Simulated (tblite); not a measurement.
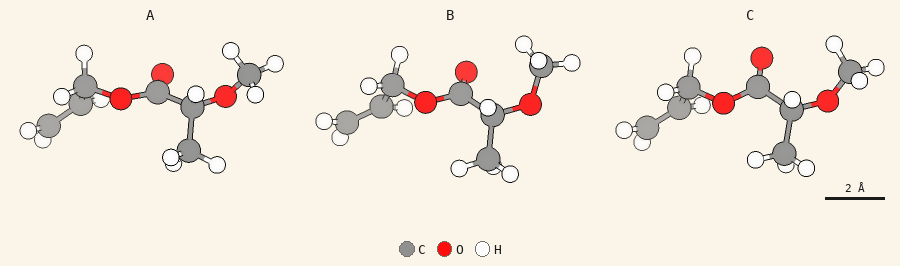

3 geometries from one relaxation of C₇H₁₂O₃, in shuffled order. The picture is a ball-and-stick view, seen at a tilt.

All numbers below come from GFN2-xTB geometry optimisation, gas phase (tblite 0.8.0). 

**Order the frames from highest to lowest energy.**

A, C, B. They are steps 0, 62, 155, at +96.1 kJ/mol, +7.85 kJ/mol relative to the last. Over 155 geometry steps the energy falls by 96.1 kJ/mol. An H atom moves most after the best rigid fit: 1.30 Å. By element the largest moves are H 1.30 Å, O 0.58 Å, C 0.42 Å. Some distances before and after: C–C 1.477 → 1.531 Å, C–O 1.252 → 1.201 Å, C–O 1.372 → 1.337 Å, C–C 1.347 → 1.319 Å. Among the angles between lasting bonds that change: O–C–C 120.6° → 110.0°, C–C–H 124.0° → 114.7°, C–O–C 106.1° → 114.8°. Groups turn about C–O by about 55°, C–C by about 25°.

Time and hardware: the GFN2-xTB geometry optimisation behind this (22 atoms in its input) took 1.2 s (wall time) on one thread of Arm Neoverse V1, with a peak memory of 0.18 GiB. The host was shared, so the time is rough.
